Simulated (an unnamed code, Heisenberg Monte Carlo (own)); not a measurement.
# From J_ij to an ordering temperature, by hand: 1 ML Ni on Pt(001), 2 substrate layers

Task: from a short table of exchange couplings for 1 ML Ni on Pt(001), 2 substrate layers, derive the molecular field and what follows from it.

Main program and level: unnamed code; PBE; plane-wave spin-polarised DFT, collinear, PAW, exchange couplings from one run's states; PAW set soft_1.

In doubt: couplings from runs with rigid moments are approximate, which bears on exchange couplings and what follows from them.

### 1. Set-up

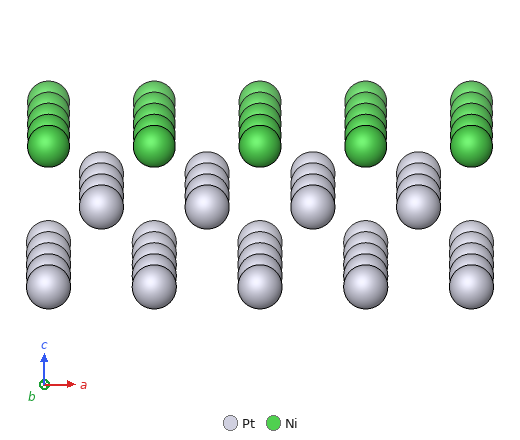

Start, viewed nearly edge on; platinum light grey, nickel green. 4×4×1 cells are drawn. Some periodic images of atoms are drawn too.

The cell holds 3 atoms: 2 Pt and 1 Ni. Its edges and angles: a = 2.773 Å, b = 2.773 Å, c = 17.708 Å, α = 90.0°, β = 90.0°, γ = 90.0°. pseudomorphic film on a typed substrate lattice, hard-sphere layer spacings, unrelaxed, 14 A of vacuum. Vacuum lies along c.

Coordinates:

```cif
data_structure
_symmetry_space_group_name_H-M 'P 1'
_symmetry_Int_Tables_number 1
_cell_length_a 2.7731
_cell_length_b 2.7731
_cell_length_c 17.7084
_cell_angle_alpha 90.000
_cell_angle_beta 90.000
_cell_angle_gamma 90.000
_cell_volume 136.18
loop_
_atom_site_label
_atom_site_type_symbol
_atom_site_fract_x
_atom_site_fract_y
_atom_site_fract_z
_atom_site_occupancy
Pt1 Pt 0.00000 0.00000 0.39529 1
Pt2 Pt 0.50000 0.50000 0.50603 1
Ni3 Ni 0.00000 0.00000 0.60471 1
```

### 2. The couplings

input.yaml reads:

```yaml
crystal:
  lattice:
    - [2.773131, 0.0, 0.0]
    - [0.0, 2.773131, 0.0]
    - [0.0, 0.0, 17.708389]
  atoms:
    - { symbol: Pt, position: [0.0, 0.0, 0.395293] }
    - { symbol: Pt, position: [0.5, 0.5, 0.506026] }
    - { symbol: Ni, position: [0.0, 0.0, 0.604707], spin: 0.9 }
magnetization:
  spin_polarized: true
kpoints:
  mp_grid: { grid: [16, 16, 1] }
  band_path:
    path: [[0.0, 0.0, 0.0], [0.0, 0.5, 0.0], [0.5, 0.5, 0.0], [0.0, 0.0, 0.0]]
    npoints: 11
hamiltonian:
  xc: pbe
  pseudopotentials: { kind: paw, paw: { folder: soft_1 } }
scf:
  occupations: { method: fermi_dirac, width: 0.1 }
  lower_state_search: "off"
output:
  write_bands: true
  eigenstates:
    nscf_kmesh: { grid: [24, 24, 1] }
    top_band: c54
    exchange_couplings: { magnetic: [{ species: Ni }] }
checkpoint:
  read: ground.run
```

Started as:

```
dft run input.yaml --threads 4 --pin off --max-ram 8192MiB --backend cpu --events-out ev --progress --plain --runs-dir out
```

Numbers of over 12 decimals in the logs are rounded to 6 here.

Log:

```text
[...]
k-point 0 ↑: bands = [... 23 lower, 1.6642, 1.8011, 2.2994, 2.9020, 2.9020, 2.9440, 3.0689, 5.1133, ... 2 higher]
  k-point 1 ↑: bands = [... 23 lower, 1.7838, 1.8094, 2.2434, 2.6139, 2.9167, 3.0307, 3.2089, 5.3864, ... 2 higher]
  k-point 2 ↑: bands = [... 23 lower, 1.8328, 1.8520, 2.1220, 2.2724, 2.8371, 3.0286, 3.6105, 6.0112, ... 2 higher]
  k-point 44 ↓: bands = [... 23 lower, 2.9750, 3.2906, 3.6851, 4.2199, 6.4595, 6.4595, 10.3782, 10.3782, ... 2 higher]
[key lines of the parts left out:]
SCF converged after 3 iterations
Magnetization: 1.2767 μB (27.6383 up, 26.3617 down)
Free energy (F): -30887.343634 eV
Fermi energy:    3.053060 eV
```

Run time: 5.8 min. Hardware: 4 threads of Arm Neoverse V2, shared host; peak memory 2.2 GiB.

This run about the ferromagnetic state, at constrained moments, gave the couplings below. The convention is E = −Σ J_ij e_i·e_j over ordered pairs of unit vectors, so every pair counts twice and J > 0 favours parallel moments. The Ni atoms that carry the moments see the same couplings, so one of them stands for all; s is +1 for neighbours whose moment is parallel in this state and −1 for opposed ones.

| distance (Å) | neighbours z | s | J (meV) |
| --- | --- | --- | --- |
| 2.77 | 4 | +1 | 12 |
| 3.92 | 4 | +1 | 1.72 |
| 5.55 | 4 | +1 | 0.234 |
| 6.20 | 8 | +1 | -0.218 |

Shells beyond 6.20 Å are left out: from this cut on the running sum stays, over the next shells, within 2.5 % of the sum out to 8.3 Å, so closeness to the program's value is partly built in; the exercise shows the formula.

### 3. Mean-field temperature

Replace the neighbours of one spin by their thermal mean, ⟨e_j⟩ = s_j m ẑ. Since each pair enters the energy twice, the spin feels E = −h e_z with h = 2 J₀ m and J₀ = Σ z s J. A classical unit vector in this field has m = L(h/k_BT), and the Langevin function starts as L(x) ≈ x/3. A solution with m ≠ 0 first appears where 2 J₀/(3 k_BT) = 1.

| distance (Å) | z × s × J | term (meV) | running J₀ (meV) | 2 J₀/3k_B (K) |
| --- | --- | --- | --- | --- |
| 2.77 | 4 × (+1) × (12) | 48 | 48 | 371 |
| 3.92 | 4 × (+1) × (1.72) | 6.88 | 54.9 | 425 |
| 5.55 | 4 × (+1) × (0.234) | 0.936 | 55.8 | 432 |
| 6.20 | 8 × (+1) × (-0.218) | -1.74 | 54.1 | 418 |

With k_B = 0.08617 meV/K: T = 2 × 54.07 / (3 × 0.08617) = 418 K. The program, summing all shells, gives 416 K.

### 4. A magnon energy

A small precession e_i ∝ exp(iq·R_i) about the ferromagnet obeys ħω(q) = (2g/μ)[J(0) − J(q)], without damping, with g = 2, μ = 1.279 the moment in Bohr magnetons that a rotation carries, and J(q) = Σ J cos(q·R). At the point M, q = (0.500, 0.500, 0.000) in fractions of the reciprocal vectors:

| distance (Å) | z | Σ cos(q·R) | (z − Σ cos) × J (meV) |
| --- | --- | --- | --- |
| 2.77 | 4 | -4.00 | 96 |
| 3.92 | 4 | 4.00 | 0 |
| 5.55 | 4 | 4.00 | 0 |
| 6.20 | 8 | -8.00 | -3.49 |

The sum is 92.5 meV, so ħω = 4 × 92.51 / 1.279 = 289 meV. The program's branch has 282 meV there.

### 5. Energies of other orders

The energy of a collinear order is −Σ z s J a spin, with the signs s of that order. Summed by program over every pair out to 8.3 Å, against the free energies of self-consistent runs at a smearing of 0.1 eV (meV a magnetic atom, above «ferro +»; q in fractions of the reciprocal vectors of the smallest cell):

| typed order | from the couplings | self-consistent | largest moment (μB) |
| --- | --- | --- | --- |
| antiferro q=(0,1/2,0) +− | 59.1 | 45.4 | 0.58 |
| antiferro q=(1/2,1/2,0) +− | 90.7 | 54.3 | 0.24 |

### 6. What came out

```json
{
 "J₀ from the table": "54.1 meV",
 "mean-field temperature by hand": "418 K",
 "mean-field temperature of the program": "416 K",
 "magnon at M, by hand and by the program": "289 and 282 meV"
}
```

The table gives J₀ = 54.1 meV and a mean-field temperature of 418 K, 0.66 % from the program's value. Summed by distance, the neighbours at 2.77 Å support the order most, with 48 meV. The couplings miss the energies of the other orders by up to 67 %; leaving out the last 1 Å of pairs moves the sums by up to 1.86 meV.

Caveats: Isotropic couplings in fewer than three dimensions give no order above 0 K, so the mean-field number is a scale of the couplings and no transition. Couplings at another state differ pair by pair by 40 % of their summed size (both at rigid moments); this tests the other formula, not the couplings tabled. In sibling runs with other settings (the kind of rotation; 1 of 1 at rigid moments) this order has 298 K in mean field. This exercise is set only for crystals whose listed pairs give the program's mean-field value within 4 %, so that agreement is no test of the method. Temperatures are for classical spins of fixed length. The program's own search for lower states was off in the run that this rests on.

[Logs and program files are shortened in this print: banners, set-up blocks, solver, clock and traceback lines can be left out without a mark of their own.]

[Logs are printed without paths, hosts, clocks, repeated set-up lines and the standing remarks that a program may print on its own settings, such as how far it seeks lower states.]

[Hosts, paths, dates, database ids (printed as entryN), source tags and the programs' standing remarks are cut or masked in the printed files.]

[Where a cell is said to come from a database of computed structures, the database is the Materials Project.]
